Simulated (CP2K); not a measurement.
# CH4Si (SMILES C[SiH]): revPBE-D3(BJ)/TZV2P-MOLOPT-PBE-GTH (core potential)

What is the vertical singlet–triplet gap of CH4Si at revPBE-D3(BJ)/TZV2P-MOLOPT-PBE-GTH (core potential)? 

The calculation is run with CP2K 2026.2.

1 further run of the same task is left out (set aside as unsound or not needed).

## (1) The system as given

CH4Si has 6 atoms, charge 0, and is taken as a singlet. As SMILES, `C[SiH]`. The shape is that of a PBE0-D4/def2-TZVP optimisation.

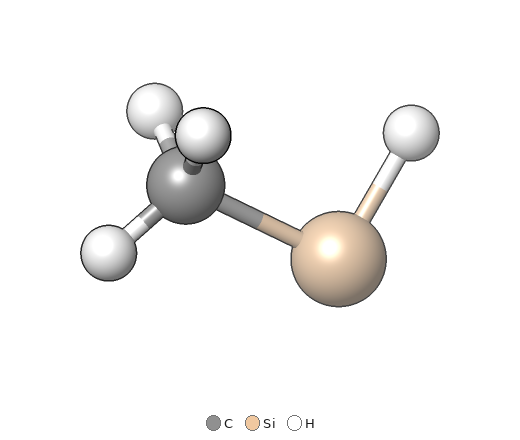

The structure, seen from a chosen angle (carbon grey, silicon light orange, hydrogen white).

## (2) A single-point energy at revPBE-D3(BJ)/TZV2P-MOLOPT-PBE-GTH (core potential)

File molecule.xyz:

```xyz
6

C     -0.093500    -0.366000    -0.370300
Si     0.917300     0.209800     1.122300
H     -1.156900    -0.410100    -0.102200
H      0.215000    -1.335600    -0.763000
H     -0.024000     0.382000    -1.170800
H      0.142200     1.520000     1.284000
```

File run.inp:

```
&global
 project_name run
 run_type ENERGY
 print_level MEDIUM
&end global

&force_eval
 method Quickstep
 &dft
  basis_set_file_name BASIS_MOLOPT_UZH
  potential_file_name POTENTIAL_UZH
  charge 0
  multiplicity 1
  &qs
   method GPW
   eps_default 1.0E-10
  &end qs
  &mgrid
   cutoff 400
   rel_cutoff 50
   ngrids 4
  &end mgrid
  &poisson
   periodic NONE
   poisson_solver MULTIPOLE
  &end poisson
  # self-consistent field
  &scf
   scf_guess ATOMIC
   eps_scf 1.0E-06
   max_scf 30
   &ot ON
    minimizer DIIS
    preconditioner FULL_ALL
   &end ot
   &outer_scf
    eps_scf 1.0E-06
    max_scf 5
   &end outer_scf
  &end scf
  &xc
   &xc_functional
    &pbe
     parametrization REVPBE
    &end pbe
   &end xc_functional
   &vdw_potential
    potential_type PAIR_POTENTIAL
    &pair_potential
     type DFTD3(BJ)
     parameter_file_name dftd3.dat
     reference_functional revPBE
     r_cutoff 15
    &end pair_potential
   &end vdw_potential
  &end xc
  # extra output
  &print
   &moments
    periodic F
    reference COM
    max_moment 1
   &end moments
   &mo_cubes
    nlumo 1
    nhomo -1
    write_cube F
   &end mo_cubes
   &hirshfeld OFF
   &end hirshfeld
  &end print
 &end dft
 # structure
 &subsys
  &cell
   abc [angstrom] 9.1 9.9 9.5
   periodic NONE
  &end cell
  &topology
   coord_file_name molecule.xyz
   coord_file_format XYZ
   &center_coordinates
   &end center_coordinates
  &end topology
  &kind C
   basis_set TZV2P-MOLOPT-PBE-GTH-q4
   potential GTH-PBE-q4
  &end kind
  &kind Si
   basis_set TZV2P-MOLOPT-PBE-GTH-q4
   potential GTH-PBE-q4
  &end kind
  &kind H
   basis_set TZV2P-MOLOPT-PBE-GTH-q1
   potential GTH-PBE-q1
  &end kind
 &end subsys
&end force_eval
```

Launch:

```bash
$ OMP_NUM_THREADS=1 cp2k.psmp -i run.inp -o run.out
```

What it wrote:

```text
CP2K| version string:                                       CP2K version 2026.2
[...]
 GLOBAL| Method name                                                        CP2K
[...]
 GLOBAL| Run type                                                         ENERGY
[...]
 DFT| Spin restricted Kohn-Sham (RKS) calculation                            RKS
 DFT| Multiplicity                                                             1
[...]
 DFT| Charge                                                                   0
[...]
 FUNCTIONAL| PBE:
[...]
 QS| Method:                                                                 GPW
[...]
 QS| Density cutoff [a.u.]:                                                200.0
[...]
 QS| Relative density cutoff [a.u.]:                                        25.0
[...]
                             - Atoms:                                          6
[...]
                             - Spherical basis functions:                    114
[...]
 Number of electrons:                                                         12
[...]
     1 OT DIIS     0.15E+00    1.1     0.16414159       -10.9896460625 -1.10E+01
[...]
    24 OT DIIS     0.15E+00    1.2     0.00000083       -11.9444883913 -6.01E-11
  *** SCF run converged in    24 steps ***
[...]
  Overlap energy of the core charge distribution:               0.00000084240623
  Self energy of the core charge distribution:                -29.21532658419755
  Core Hamiltonian energy:                                      8.28445943611488
  Hartree energy:                                              13.31989593191098
  Exchange-correlation energy:                                 -4.32500066441419
  Dispersion energy:                                           -0.00851735313466
  Total energy:                                               -11.94448839131431
[...]
                     Mulliken Population Analysis
 #  Atom  Element  Kind  Atomic population                           Net charge
       1     C        1          4.137055                             -0.137055
       2     Si       2          3.748087                              0.251913
       3     H        3          0.994248                              0.005752
       4     H        3          0.986456                              0.013544
       5     H        3          0.995589                              0.004411
       6     H        3          1.138564                             -0.138564
 # Total charge                             12.000000                 -0.000000
[...]
  Dipole moment [Debye]
    X= -0.8770245E+00 Y= -0.1564631E+00 Z= -0.1019135E+01  Total=      1.3536203
[...]
 HOMO - LUMO gap [eV] :    1.930184
 ENERGY| Total FORCE_EVAL ( QS ) energy [hartree]            -11.944488391314307
[...]
```

Wall time 31 s (1 thread of Arm Neoverse V1, shared host); peak memory 0.74 GiB.

## (3) The triplet, same level

File qs.inp:

```
&GLOBAL
    PROJECT_NAME qs
    RUN_TYPE ENERGY
    PRINT_LEVEL MEDIUM
&END GLOBAL

&FORCE_EVAL
    METHOD Quickstep
    &DFT
        BASIS_SET_FILE_NAME BASIS_MOLOPT_UZH
        POTENTIAL_FILE_NAME POTENTIAL_UZH
        CHARGE 0
        MULTIPLICITY 3
        UKS T
        &QS
            METHOD GPW
            EPS_DEFAULT 1.0E-10
        &END QS
        # real-space grids
        &MGRID
            CUTOFF 400
            REL_CUTOFF 50
            NGRIDS 4
        &END MGRID
        &POISSON
            PERIODIC NONE
            POISSON_SOLVER MULTIPOLE
        &END POISSON
        &SCF
            SCF_GUESS ATOMIC
            EPS_SCF 1.0E-05
            MAX_SCF 40
            &OT ON
                MINIMIZER DIIS
                PRECONDITIONER FULL_ALL
            &END OT
            &OUTER_SCF
                EPS_SCF 1.0E-05
                MAX_SCF 2
            &END OUTER_SCF
        &END SCF
        &XC
            &XC_FUNCTIONAL
                &PBE
                    PARAMETRIZATION REVPBE
                &END PBE
            &END XC_FUNCTIONAL
            &VDW_POTENTIAL
                POTENTIAL_TYPE PAIR_POTENTIAL
                &PAIR_POTENTIAL
                    TYPE DFTD3(BJ)
                    PARAMETER_FILE_NAME dftd3.dat
                    REFERENCE_FUNCTIONAL revPBE
                    R_CUTOFF 15
                &END PAIR_POTENTIAL
            &END VDW_POTENTIAL
        &END XC
        # extra output
        &PRINT
            &MOMENTS
                PERIODIC F
                REFERENCE COM
                MAX_MOMENT 1
            &END MOMENTS
            &MO_CUBES
                NLUMO 2
                NHOMO -1
                WRITE_CUBE F
            &END MO_CUBES
            &HIRSHFELD OFF
            &END HIRSHFELD
        &END PRINT
    &END DFT
    # structure
    &SUBSYS
        # box in angstrom
        &CELL
            ABC [angstrom] 9.1 9.9 9.5
            PERIODIC NONE
        &END CELL
        &COORD
            C     -0.093500    -0.366000    -0.370300
            Si     0.917300     0.209800     1.122300
            H     -1.156900    -0.410100    -0.102200
            H      0.215000    -1.335600    -0.763000
            H     -0.024000     0.382000    -1.170800
            H      0.142200     1.520000     1.284000
        &END COORD
        &TOPOLOGY
            &CENTER_COORDINATES
            &END CENTER_COORDINATES
        &END TOPOLOGY
        &KIND C
            BASIS_SET TZV2P-MOLOPT-PBE-GTH-q4
            POTENTIAL GTH-PBE-q4
        &END KIND
        &KIND Si
            BASIS_SET TZV2P-MOLOPT-PBE-GTH-q4
            POTENTIAL GTH-PBE-q4
        &END KIND
        &KIND H
            BASIS_SET TZV2P-MOLOPT-PBE-GTH-q1
            POTENTIAL GTH-PBE-q1
        &END KIND
    &END SUBSYS
&END FORCE_EVAL
```

Launch:

```bash
$ OMP_NUM_THREADS=1 cp2k.psmp -i qs.inp > qs.out 2>&1
```

What it wrote:

```text
CP2K| version string:                                       CP2K version 2026.2
[...]
 GLOBAL| Method name                                                        CP2K
[...]
 GLOBAL| Run type                                                         ENERGY
[...]
 DFT| Spin unrestricted (spin-polarized) Kohn-Sham calculation               UKS
 DFT| Multiplicity                                                             3
[...]
 DFT| Charge                                                                   0
[...]
 FUNCTIONAL| PBE:
[...]
 QS| Method:                                                                 GPW
[...]
 QS| Density cutoff [a.u.]:                                                200.0
[...]
 QS| Relative density cutoff [a.u.]:                                        25.0
[...]
                             - Atoms:                                          6
[...]
                             - Spherical basis functions:                    114
[...]
 Number of electrons:                                                          7
[...]
     1 OT DIIS     0.15E+00    1.8     0.08058752       -10.8809026406 -1.09E+01
[...]
    20 OT DIIS     0.15E+00    1.9     0.00000683       -11.9036883183 -3.41E-08
  *** SCF run converged in    20 steps ***
[...]
  Overlap energy of the core charge distribution:               0.00000084240623
  Self energy of the core charge distribution:                -29.21532658419755
  Core Hamiltonian energy:                                      8.29902844282282
  Hartree energy:                                              13.35852997680629
  Exchange-correlation energy:                                 -4.33740364302891
  Dispersion energy:                                           -0.00851735313466
  Total energy:                                               -11.90368831832578
[...]
                     Mulliken Population Analysis
 #  Atom  Element  Kind  Atomic population (alpha,beta) Net charge  Spin moment
       1     C        1         2.070843     2.013658    -0.084501     0.057186
       2     Si       2         2.842133     1.045697     0.112170     1.796436
       3     H        3         0.507369     0.478840     0.013791     0.028529
       4     H        3         0.490575     0.493155     0.016270    -0.002580
       5     H        3         0.507730     0.479229     0.013042     0.028501
       6     H        3         0.581349     0.489422    -0.070771     0.091928
 # Total charge and spin        7.000000     5.000000     0.000000     2.000000
[...]
  Dipole moment [Debye]
    X= -0.1624857E+00 Y= -0.6000634E+00 Z= -0.6105280E+00  Total=      0.8713335
[...]
 WARNING : did not converge in ot_eigensolver
 number of iterations          299  exceeded maximum
 current gradient / target gradient   5.5441287391064448E-004  /    1.0000000000000001E-005
[...]
 WARNING : did not converge in ot_eigensolver
 number of iterations          299  exceeded maximum
 current gradient / target gradient   2.4420390872852074E-005  /    1.0000000000000001E-005
[...]
 HOMO - LUMO gap [eV] :    3.168962
 ENERGY| Total FORCE_EVAL ( QS ) energy [hartree]            -11.903688318325781
[...]
```

Run time: 43 s. Hardware: 1 thread of Arm Neoverse V1, shared host; peak memory 0.93 GiB.

## (4) Results

Level: revPBE-D3(BJ)/TZV2P-MOLOPT-PBE-GTH (core potential).

| quantity | value |
| --- | --- |
| singlet: total energy | -11.94449 Eh |
| singlet: dipole moment | 1.35 D |
| singlet: HOMO energy | -5.24 eV |
| singlet: LUMO energy | -3.31 eV |
| singlet: HOMO–LUMO gap | 1.93 eV |
| singlet: dispersion energy | -22.36 kJ/mol |
| triplet: total energy | -11.90369 Eh |
| triplet: dipole moment | 0.87 D |
| triplet: HOMO energy (highest over α and β) | -4.08 eV |
| triplet: dispersion energy | -22.36 kJ/mol |
| triplet: ⟨S²⟩ | 2.004 |
| vertical energy of the triplet above the singlet | 1.110 eV |

**Reading.** At this shape the triplet lies 1.11 eV (107 kJ/mol) above the singlet.
